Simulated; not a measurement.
## Geometry relaxation, with input and output: Si$_{2}$H$_{4}$F$_{2}$

The run: geometry relaxation of Si$_{2}$H$_{4}$F$_{2}$, SMILES F[SiH2][SiH2]F. Method and program: PBE0/def2-SVP, RKS.

The geometry comes from this level: PBE0-D4/def2-TZVP. Figures and captions count atoms from 1; the log counts them from 0 in places.

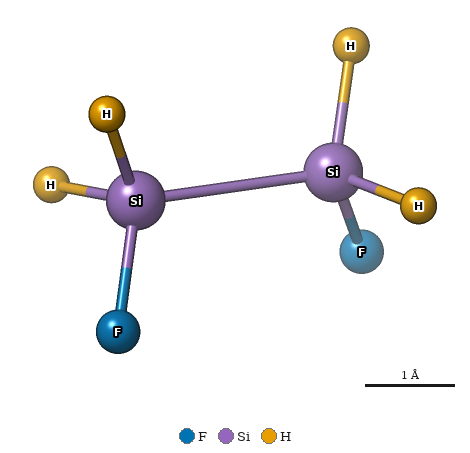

The structure as given in the input (ball-and-stick view, seen at a tilt). Bond lengths as drawn: F–Si 1.60 Å, H–Si 1.49 Å and Si–Si 2.35 Å.

Results in brief:

| quantity | value |
| --- | --- |
| outcome | converged |
| total energy | −780.386981 hartree |
| basis functions | 84 |
| largest force | 0.004 eV/Å |
| SCF solution under orbital rotations | stable |
| dipole moment | 2.01 D |
| hardware | 1 thread of Arm Neoverse N1, 54 GiB of memory available, shared host |
| wall time | 32 s |
| peak memory | 0.16 GiB |

The input:
```yaml
crystal:
  periodic: [false, false, false]
  atoms:
    - {symbol: F, position_ang: [-1.934800, 1.205800, -0.274500]}
    - {symbol: Si, position_ang: [-0.357800, 1.128100, 0.012400]}
    - {symbol: Si, position_ang: [0.358600, -1.109600, 0.044100]}
    - {symbol: F, position_ang: [0.281000, -1.742000, -1.428800]}
    - {symbol: H, position_ang: [0.340100, 1.914200, -1.037000]}
    - {symbol: H, position_ang: [-0.099800, 1.743700, 1.341600]}
    - {symbol: H, position_ang: [1.774800, -1.164000, 0.495400]}
    - {symbol: H, position_ang: [-0.477100, -1.941900, 0.946800]}
basis:
  gaussian: {orbitals: def2-SVP}
total_charge: 0
magnetization: {spin_polarized: false, initial_magnetization: 0}
hamiltonian: {xc: pbe0}
relax: {}
```

Launched with:
```bash
dft run in.yaml --threads 1 --pin off --max-ram 3480MiB --events-out events.jsonl --progress --plain --runs-dir runs
```

Output:
```
The last accepted step is kept in runs//last_step.txt (removed where the run ends without a failure and the disk answers)
Functional definition: PBE0
  name "PBE0"
  parameter a = 0.25
  parameter kappa = 0.804
  parameter beta = 0.06672455060314922
  exchange = (1 - a)*pbe_x(kappa = kappa, mu = beta*pi^2/3) + a*exact_x
  correlation = pbe_c(beta = beta)
835 factors; integrals over basis functions are off by at most 4.5e-4 eV
mean field evaluation 1: about -21233.2277 eV, gradient 3.8e1 eV
mean field evaluation 2: about -21230.3004 eV, gradient 5.8e1 eV
mean field evaluation 4: about -21235.3768 eV, gradient 4.0e-1 eV
mean field evaluation 8: about -21235.3855 eV, gradient 1.3e-2 eV
mean field -21235.38552509 eV, -780.3860241859 hartree, gradient 2.4e-5 eV, S^2 0.000000; 0 other end points of the search recorded, 0 dependent functions left out
the calculation of the forces begins
reference -21235.38555052 eV, -780.3860251204 hartree; 25, 25 occupied and 59, 59 virtual orbitals, 835 factors
relax step   1: F+E_penalty+E_count = -21235.38552509 eV  Δ(F+E_penalty+E_count) = +0.000e0 eV  max|allowed force component| = 9.134e-1 eV/Å  Δτ_max = 0.0000 Å  (23 SCF iters, accepted)
these checks for a lower state are left out or cut short: starts, cluster_reference, orbital_swaps, neighbouring_geometries, increment
835 factors; integrals over basis functions are off by at most 4.6e-4 eV
mean field evaluation 16: about -21235.3953 eV, gradient 5.7e-3 eV
mean field -21235.40362094 eV, -780.3866891960 hartree, gradient 8.8e-5 eV, S^2 0.000000; 0 other end points of the search recorded, 0 dependent functions left out
the calculation of the forces begins
reference -21235.40364629 eV, -780.3866901276 hartree; 25, 25 occupied and 59, 59 virtual orbitals, 835 factors
relax step   2: F+E_penalty+E_count = -21235.40362094 eV  Δ(F+E_penalty+E_count) = -1.810e-2 eV  max|allowed force component| = 4.999e-1 eV/Å  Δτ_max = 0.0235 Å  (23 SCF iters, accepted)
these checks for a lower state are left out or cut short: starts, cluster_reference, orbital_swaps, neighbouring_geometries, increment
835 factors; integrals over basis functions are off by at most 4.6e-4 eV
mean field -21235.41030607 eV, -780.3869348698 hartree, gradient 4.7e-6 eV, S^2 0.000000; 0 other end points of the search recorded, 0 dependent functions left out
the calculation of the forces begins
reference -21235.41033129 eV, -780.3869357969 hartree; 25, 25 occupied and 59, 59 virtual orbitals, 835 factors
relax step   3: F+E_penalty+E_count = -21235.41030607 eV  Δ(F+E_penalty+E_count) = -6.685e-3 eV  max|allowed force component| = 7.682e-2 eV/Å  Δτ_max = 0.0237 Å  (26 SCF iters, accepted)
these checks for a lower state are left out or cut short: starts, cluster_reference, orbital_swaps, neighbouring_geometries, increment
835 factors; integrals over basis functions are off by at most 4.7e-4 eV
mean field evaluation 32: about -21235.4115 eV, gradient 6.1e-6 eV
mean field -21235.41146019 eV, -780.3869772833 hartree, gradient 6.1e-6 eV, S^2 0.000000; 0 other end points of the search recorded, 0 dependent functions left out
the calculation of the forces begins
reference -21235.41148536 eV, -780.3869782079 hartree; 25, 25 occupied and 59, 59 virtual orbitals, 835 factors
relax step   4: F+E_penalty+E_count = -21235.41146019 eV  Δ(F+E_penalty+E_count) = -1.154e-3 eV  max|allowed force component| = 1.814e-2 eV/Å  Δτ_max = 0.0216 Å  (25 SCF iters, accepted)
these checks for a lower state are left out or cut short: starts, cluster_reference, orbital_swaps, neighbouring_geometries, increment
835 factors; integrals over basis functions are off by at most 4.7e-4 eV
mean field -21235.41149238 eV, -780.3869784659 hartree, gradient 5.4e-5 eV, S^2 0.000000; 0 other end points of the search recorded, 0 dependent functions left out
the calculation of the forces begins
reference -21235.41151753 eV, -780.3869793902 hartree; 25, 25 occupied and 59, 59 virtual orbitals, 835 factors
relax step   5: F+E_penalty+E_count = -21235.41149238 eV  Δ(F+E_penalty+E_count) = -3.218e-5 eV  max|allowed force component| = 1.107e-2 eV/Å  Δτ_max = 0.0027 Å  (18 SCF iters, accepted)
these checks for a lower state are left out or cut short: starts, cluster_reference, orbital_swaps, neighbouring_geometries, increment
835 factors; integrals over basis functions are off by at most 4.7e-4 eV
mean field -21235.41153242 eV, -780.3869799375 hartree, gradient 5.7e-6 eV, S^2 0.000000; 0 other end points of the search recorded, 0 dependent functions left out
the calculation of the forces begins
reference -21235.41155756 eV, -780.3869808613 hartree; 25, 25 occupied and 59, 59 virtual orbitals, 835 factors
relax step   6: F+E_penalty+E_count = -21235.41153242 eV  Δ(F+E_penalty+E_count) = -4.004e-5 eV  max|allowed force component| = 2.990e-3 eV/Å  Δτ_max = 0.0045 Å  (22 SCF iters, accepted)
```

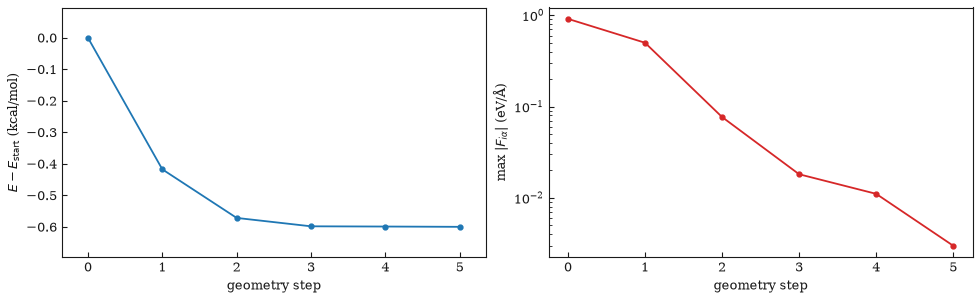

Progress of the relaxation, step by step (the first geometry is step 0 here and step 1 in the log).

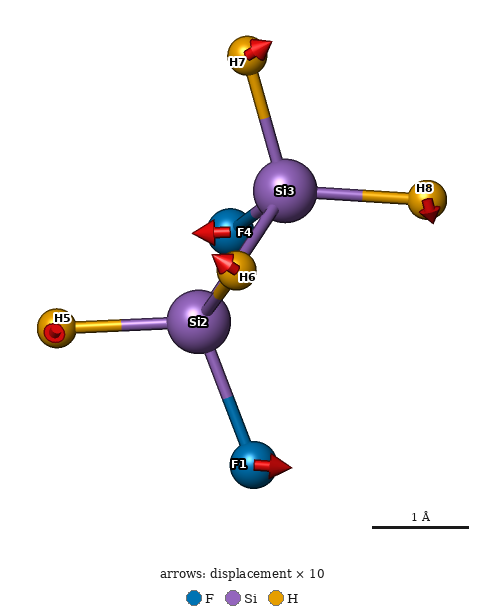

The starting structure with the displacements as red arrows, magnified 10 times (ball-and-stick view, seen at an oblique angle). The two geometries are laid on each other by the best rigid fit. The largest moves after the best rigid fit, 0.041 Å, are those of F1 and F4. Largest moves by element: F 0.041 Å, H 0.034 Å, Si 0.008 Å. Among the contacts that change: F1–Si2 1.605 → 1.631 Å, Si2–H5 1.485 → 1.492 Å. The energy falls by 0.60 kcal/mol in 5 geometry steps. The largest force component goes from 0.91 to 0.003 eV/Å. (Atoms are counted from 1 in the order of the input.)

```
835 factors; integrals over basis functions are off by at most 4.7e-4 eV
mean field -21235.41153242 eV, -780.3869799375 hartree, gradient 5.7e-6 eV, S^2 0.000000; 1 other end points of the search recorded, 0 dependent functions left out
the calculation of the forces begins
reference -21235.41155756 eV, -780.3869808613 hartree; 25, 25 occupied and 59, 59 virtual orbitals, 835 factors
Total energy: -21235.41155756 eV, -780.3869808613 hartree
Atom 0 at    -1.958413     1.183490    -0.249196 Å, force    -0.001690     0.000409    -0.000941 eV/Å
Atom 1 at    -0.350309     1.128985     0.014582 Å, force     0.002438     0.002302     0.002066 eV/Å
Atom 2 at     0.360169    -1.107470     0.051473 Å, force     0.002312    -0.000657     0.002990 eV/Å
Atom 3 at     0.300863    -1.720907    -1.458070 Å, force    -0.000561    -0.001234    -0.001537 eV/Å
Atom 4 at     0.332369     1.903915    -1.061539 Å, force    -0.001560     0.000120     0.000256 eV/Å
Atom 5 at    -0.071517     1.761977     1.338692 Å, force    -0.000399     0.000861    -0.001323 eV/Å
Atom 6 at     1.774484    -1.172935     0.528026 Å, force    -0.001006    -0.001277    -0.000111 eV/Å
Atom 7 at    -0.502647    -1.942756     0.936033 Å, force     0.000466    -0.000524    -0.001400 eV/Å
Dipole moment:     0.279130     0.093562     0.296854 e Å
```

Trajectory as extended XYZ (Å, eV, eV/Å), 6 frames, from step=1 to step=6:
```
8
Properties=species:S:1:pos:R:3:forces:R:3 step=1 energy=-21235.38553
F    -1.9348    1.2058   -0.2745   -0.9134   0.0048  -0.1618
Si   -0.3578    1.1281    0.0124    0.7761  -0.1064   0.1275
Si    0.3586   -1.1096    0.0441    0.0058   0.3684   0.7008
F     0.2810   -1.7420   -1.4288   -0.0529  -0.3281  -0.8648
H     0.3401    1.9142   -1.0370    0.0918   0.0492  -0.0869
H    -0.0998    1.7437    1.3416    0.0498   0.0402   0.1210
H     1.7748   -1.1640    0.4954    0.1216   0.0173   0.0612
H    -0.4771   -1.9419    0.9468   -0.0787  -0.0454   0.1030
8
Properties=species:S:1:pos:R:3:forces:R:3 step=2 energy=-21235.40362
F    -1.9434    1.1840   -0.2759   -0.4999   0.0373  -0.0860
Si   -0.3546    1.1287    0.0128    0.4909  -0.0977   0.0891
Si    0.3589   -1.1090    0.0473    0.0020   0.2630   0.4339
F     0.2741   -1.7254   -1.4439   -0.0161  -0.2101  -0.4621
H     0.3497    1.9082   -1.0448    0.0037   0.0225  -0.0085
H    -0.0921    1.7428    1.3479   -0.0013   0.0322   0.0135
H     1.7798   -1.1589    0.5025    0.0226  -0.0250   0.0092
H    -0.4873   -1.9362    0.9540   -0.0019  -0.0221   0.0109
8
Properties=species:S:1:pos:R:3:forces:R:3 step=3 energy=-21235.41031
F    -1.9608    1.1992   -0.2712    0.0160  -0.0269   0.0056
Si   -0.3573    1.1273    0.0154    0.0500   0.0768  -0.0237
Si    0.3612   -1.1078    0.0442   -0.0047  -0.0620   0.0720
F     0.2850   -1.7429   -1.4556   -0.0045   0.0311   0.0068
H     0.3484    1.9115   -1.0408   -0.0218  -0.0175  -0.0004
H    -0.0900    1.7566    1.3454   -0.0118  -0.0395  -0.0102
H     1.7811   -1.1714    0.5088   -0.0201   0.0287  -0.0238
H    -0.4825   -1.9382    0.9537   -0.0032   0.0093  -0.0264
8
Properties=species:S:1:pos:R:3:forces:R:3 step=4 energy=-21235.41146
F    -1.9594    1.1893   -0.2530   -0.0045  -0.0021  -0.0032
Si   -0.3521    1.1291    0.0133    0.0181  -0.0026   0.0041
Si    0.3591   -1.1085    0.0497    0.0017   0.0088   0.0168
F     0.2992   -1.7278   -1.4571   -0.0033  -0.0001  -0.0049
H     0.3357    1.9070   -1.0578   -0.0070  -0.0049   0.0011
H    -0.0735    1.7568    1.3402   -0.0025  -0.0011  -0.0028
H     1.7745   -1.1684    0.5245   -0.0027  -0.0007  -0.0028
H    -0.4986   -1.9433    0.9402    0.0002   0.0027  -0.0082
8
Properties=species:S:1:pos:R:3:forces:R:3 step=5 energy=-21235.41149
F    -1.9591    1.1873   -0.2512   -0.0028  -0.0016  -0.0024
Si   -0.3514    1.1284    0.0137    0.0078   0.0108   0.0026
Si    0.3592   -1.1076    0.0502    0.0052  -0.0067   0.0111
F     0.3002   -1.7253   -1.4575   -0.0025   0.0001  -0.0032
H     0.3345    1.9052   -1.0592   -0.0047  -0.0022   0.0000
H    -0.0722    1.7577    1.3396   -0.0016   0.0001  -0.0015
H     1.7741   -1.1689    0.5260   -0.0011  -0.0010  -0.0016
H    -0.5003   -1.9425    0.9385   -0.0003   0.0006  -0.0051
8
Properties=species:S:1:pos:R:3:forces:R:3 step=6 energy=-21235.41153
F    -1.9584    1.1835   -0.2492   -0.0017   0.0004  -0.0009
Si   -0.3503    1.1290    0.0146    0.0024   0.0023   0.0021
Si    0.3602   -1.1075    0.0515    0.0023  -0.0007   0.0030
F     0.3009   -1.7209   -1.4581   -0.0006  -0.0012  -0.0015
H     0.3324    1.9039   -1.0615   -0.0016   0.0001   0.0003
H    -0.0715    1.7620    1.3387   -0.0004   0.0009  -0.0013
H     1.7745   -1.1729    0.5280   -0.0010  -0.0013  -0.0001
H    -0.5026   -1.9428    0.9360    0.0005  -0.0005  -0.0014
```

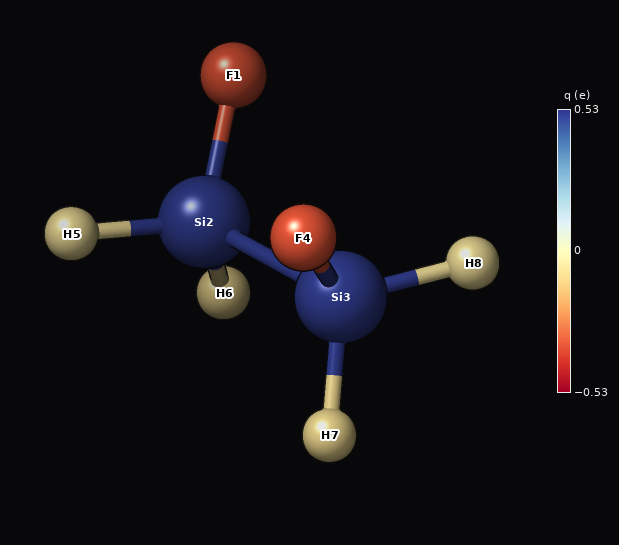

Mulliken charges, as the colour of each atom (ball-and-stick view, seen at a tilt; atoms are numbered from 1 in the order of the input). By element: F −0.35, Si +0.51 and H −0.08 to −0.07 e.
